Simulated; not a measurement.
```
atom    x (Å)    y (Å)     z (Å)
  Zn   0.6626   0.6236    0.0013
  Cl  -4.5869  -4.7446   15.4650
  Cl  -4.8199  -4.2997  -15.5104
   O   2.1801   1.4675    1.0111
   C   2.3796   2.3076    0.0140
   O   3.2677   3.1807    0.0212
   O   1.5421   2.1331   -0.9900
  Cl  -1.5248   0.8945    0.7692
  Cl   0.8994  -1.5627   -0.7814
```

Geometry: PBE0-D4/def2-SVPD, loosely relaxed; the highest occupied orbital lies above zero, a sign that basis and functional describe the outermost electron poorly.

Method: RKS PBE0-D4/def2-TZVPD.

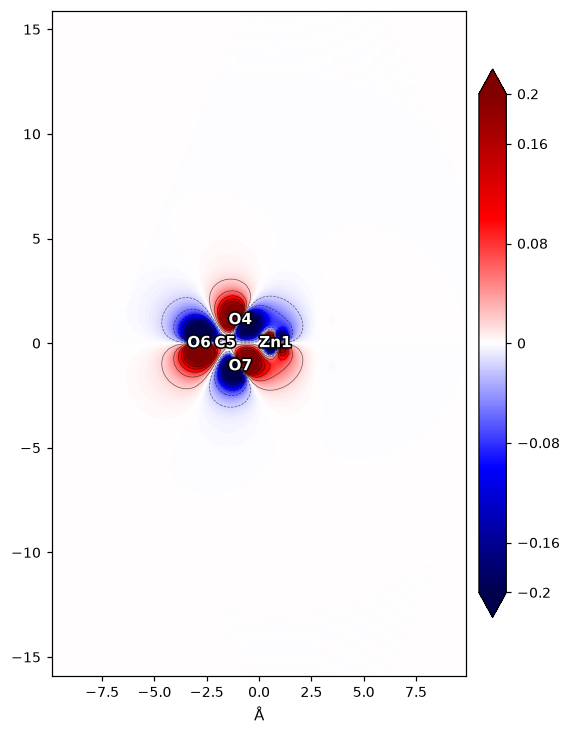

CCl₂O₃Zn···Cl···Cl (charge −4). The HOMO on the plane of atoms Zn1, C5 and O4 (values in Å⁻³ᐟ²; the overall sign is arbitrary).

Describe this orbital and give its energy.

Answer. By Hirshfeld shares it lies mainly on O6 (about 40 %), O4 (about 25 %), O7 (about 25 %) and Zn1 (about 5 %); largely a combination of lone pairs on O6, O4 and O7. Its energy is 3.28 eV.

Time and hardware: the PBE0-D4/def2-TZVPD single point behind this (9 atoms in its input) took 44 s (wall time) on 4 threads of Intel Xeon at 2.5 GHz. Launch command: `dft run in.yaml --threads 4 --pin off --events-out ev --progress --plain --max-ram 4787MiB`. The host was shared with other jobs. The program was a development build.
